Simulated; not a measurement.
## Run report: PN (charge +1), geometry relaxation

The run: geometry relaxation of PN, charge +1, multiplicity 2. Method and program: UKS PBE0-D4/def2-TZVPP.

Figures and captions count atoms from 1; the log counts them from 0 in places.

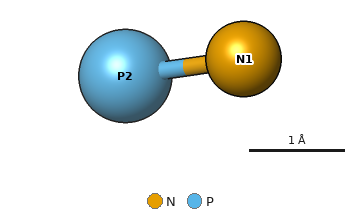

*The structure as given in the input (ball-and-stick view, seen at a tilt; atoms are numbered from 1 in the order of the input).*

## Key numbers

| quantity | value |
| --- | --- |
| outcome | converged |
| total energy | −10761.2037 eV |
| mean-field energy | −10761.1899 eV |
| ⟨S²⟩ | 0.793 |
| SCF solution under orbital rotations | stable |
| largest force (length of the vector) at the end | under 0.001 eV/Å |
| hardware | 2 threads of Arm Neoverse V1, 112 GiB of memory available, shared host |
| wall time | 9.2 s (CPU time 18 s) |
| peak memory | 0.15 GiB |

## Input file
```yaml
crystal:
  periodic: [false, false, false]
  atoms:
    - { symbol: "N", position_ang: [0.0, 0.0, -0.02147579] }
    - { symbol: P, position_ang: [0.0, 0.0, 1.47987579] }
magnetization:
  spin_polarized: true
  initial_magnetization: 1
total_charge: 1
basis:
  gaussian: { orbitals: def2-TZVPP }
hamiltonian:
  xc: pbe0
  dispersion: d4
relax:
  f_tol: 0.002
  max_steps: 150
```

Launch command:
```bash
dft run input.yaml --threads 2 --pin off --max-ram 5120MiB --backend cpu --events-out ev --progress --plain --runs-dir out
```

## The program's output
```
The last accepted step is kept in [file] (removed where the run ends without a failure and the disk answers)
Engine: dft, aarch64-unknown-linux-gnu
Functional definition: PBE0
  parameter a = 0.25
  parameter kappa = 0.804
  parameter beta = 0.06672455060314922
  exchange = (1 - a)*pbe_x(kappa = kappa, mu = beta*pi^2/3) + a*exact_x
  correlation = pbe_c(beta = beta)
455 factors; their error is unknown
mean field evaluation 1: about -10731.8083 eV, gradient 8.0e1 eV
mean field evaluation 2: about -10598.2186 eV, gradient 1.4e2 eV
mean field evaluation 4: about -10760.8813 eV, gradient 5.8e0 eV
mean field evaluation 8: about -10761.1390 eV, gradient 3.2e-1 eV
mean field evaluation 16: about -10761.1592 eV, gradient 3.0e-4 eV
mean field -10761.15917862 eV, -395.4653056387 hartree, gradient 6.0e-6 eV, S^2 0.805860; 1 other end points of the search recorded, 0 dependent functions left out
the calculation of the forces begins
reference -10761.15919715 eV, -395.4653063198 hartree; 11, 10 occupied and 62, 63 virtual orbitals, 455 factors
relax step   1: F+E_penalty+E_count = -10761.17300688 eV  Δ(F+E_penalty+E_count) = +0.000e0 eV  max|allowed force component| = 1.922e0 eV/Å  Δτ_max = 0.0000 Å  (69 SCF iters, accepted)
these checks for a lower state are left out or cut short: starts, cluster_reference, orbital_swaps, neighbouring_geometries, increment
455 factors; their error is unknown
mean field evaluation 32: about -10761.1698 eV, gradient 1.2e0 eV
mean field -10761.18290446 eV, -395.4661775472 hartree, gradient 4.6e-6 eV, S^2 0.798348; 0 other end points of the search recorded, 0 dependent functions left out
the calculation of the forces begins
reference -10761.18292287 eV, -395.4661782237 hartree; 11, 10 occupied and 62, 63 virtual orbitals, 455 factors
relax step   2: F+E_penalty+E_count = -10761.19673656 eV  Δ(F+E_penalty+E_count) = -2.373e-2 eV  max|allowed force component| = 9.476e-1 eV/Å  Δτ_max = 0.0082 Å  (59 SCF iters, accepted)
these checks for a lower state are left out or cut short: starts, cluster_reference, orbital_swaps, neighbouring_geometries, increment
455 factors; their error is unknown
mean field -10761.18981873 eV, -395.4664316418 hartree, gradient 1.5e-5 eV, S^2 0.792542; 0 other end points of the search recorded, 0 dependent functions left out
the calculation of the forces begins
reference -10761.18983702 eV, -395.4664323142 hartree; 11, 10 occupied and 62, 63 virtual orbitals, 455 factors
relax step   3: F+E_penalty+E_count = -10761.20365442 eV  Δ(F+E_penalty+E_count) = -6.918e-3 eV  max|allowed force component| = 7.712e-2 eV/Å  Δτ_max = 0.0078 Å  (53 SCF iters, accepted)
these checks for a lower state are left out or cut short: starts, cluster_reference, orbital_swaps, neighbouring_geometries, increment
455 factors; their error is unknown
mean field evaluation 64: about -10761.1898 eV, gradient 1.4e-5 eV
mean field -10761.18984273 eV, -395.4664325238 hartree, gradient 1.4e-5 eV, S^2 0.793182; 0 other end points of the search recorded, 0 dependent functions left out
the calculation of the forces begins
reference -10761.18986104 eV, -395.4664331967 hartree; 11, 10 occupied and 62, 63 virtual orbitals, 455 factors
relax step   4: F+E_penalty+E_count = -10761.20367799 eV  Δ(F+E_penalty+E_count) = -2.357e-5 eV  max|allowed force component| = 5.178e-2 eV/Å  Δτ_max = 0.0009 Å  (54 SCF iters, accepted)
these checks for a lower state are left out or cut short: starts, cluster_reference, orbital_swaps, neighbouring_geometries, increment
455 factors; their error is unknown
mean field -10761.18986218 eV, -395.4664332385 hartree, gradient 9.1e-6 eV, S^2 0.792923; 0 other end points of the search recorded, 0 dependent functions left out
the calculation of the forces begins
reference -10761.18988048 eV, -395.4664339111 hartree; 11, 10 occupied and 62, 63 virtual orbitals, 455 factors
relax step   5: F+E_penalty+E_count = -10761.20369761 eV  Δ(F+E_penalty+E_count) = -1.962e-5 eV  max|allowed force component| = 3.585e-5 eV/Å  Δτ_max = 0.0004 Å  (46 SCF iters, accepted)
455 factors; their error is unknown
mean field evaluation 96: about -10761.1899 eV, gradient 6.1e-5 eV
```

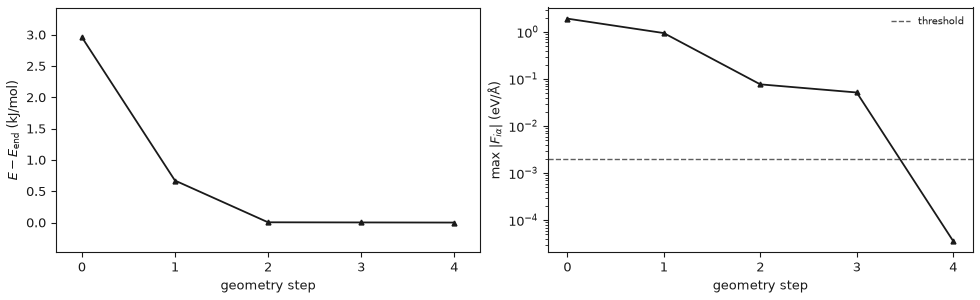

*Progress of the relaxation, step by step (the first geometry is step 0 here and step 1 in the log).*

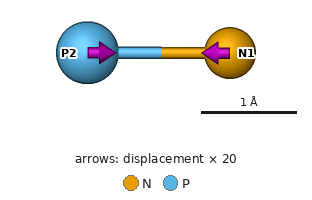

*The starting structure with the displacements as pink arrows, magnified 20 times (ball-and-stick view, seen at a tilt). The two geometries are laid on each other by the best rigid fit.*

The largest moves after the best rigid fit, 0.015 Å, are those of N1 and P2. Largest moves by element: P 0.015 Å, N 0.015 Å. Among the contacts that change: N1–P2 1.501 → 1.470 Å. Over 4 geometry steps the energy falls by 2.96 kJ/mol. Largest force component: 1.9 eV/Å at the start, under 0.0001 eV/Å at the end. (Atoms are counted from 1 in the order of the input.)

```
mean field -10761.18986218 eV, -395.4664332385 hartree, gradient 9.1e-6 eV, S^2 0.792923; 2 other end points of the search recorded, 0 dependent functions left out
the calculation of the forces begins
reference -10761.18988048 eV, -395.4664339111 hartree; 11, 10 occupied and 62, 63 virtual orbitals, 455 factors
Total energy: -10761.20371592 eV, -395.4669423540 hartree
Atom 0 at     0.000000     0.000000    -0.006022 Å, force     0.000000    -0.000000     0.000036 eV/Å
Atom 1 at    -0.000000    -0.000000     1.464422 Å, force    -0.000000     0.000000    -0.000036 eV/Å
Dipole moment:     0.000000     0.000000     0.408526 e Å
```

## Trajectory as extended XYZ (Å, eV, eV/Å), 5 frames, from step=1 to step=5
```
2
Properties=species:S:1:pos:R:3:forces:R:3 step=1 energy=-10761.17301
N     0.0000    0.0000   -0.0215    0.0000   0.0000   1.9217
P     0.0000    0.0000    1.4799    0.0000   0.0000  -1.9217
2
Properties=species:S:1:pos:R:3:forces:R:3 step=2 energy=-10761.19674
N     0.0000    0.0000   -0.0133    0.0000   0.0000   0.9476
P     0.0000    0.0000    1.4717    0.0000   0.0000  -0.9476
2
Properties=species:S:1:pos:R:3:forces:R:3 step=3 energy=-10761.20365
N     0.0000    0.0000   -0.0055    0.0000   0.0000  -0.0771
P     0.0000    0.0000    1.4639    0.0000   0.0000   0.0771
2
Properties=species:S:1:pos:R:3:forces:R:3 step=4 energy=-10761.20368
N     0.0000    0.0000   -0.0064    0.0000   0.0000   0.0518
P     0.0000    0.0000    1.4648    0.0000   0.0000  -0.0518
2
Properties=species:S:1:pos:R:3:forces:R:3 step=5 energy=-10761.20370
N     0.0000    0.0000   -0.0060    0.0000   0.0000   0.0000
P     0.0000    0.0000    1.4644    0.0000   0.0000   0.0000
```
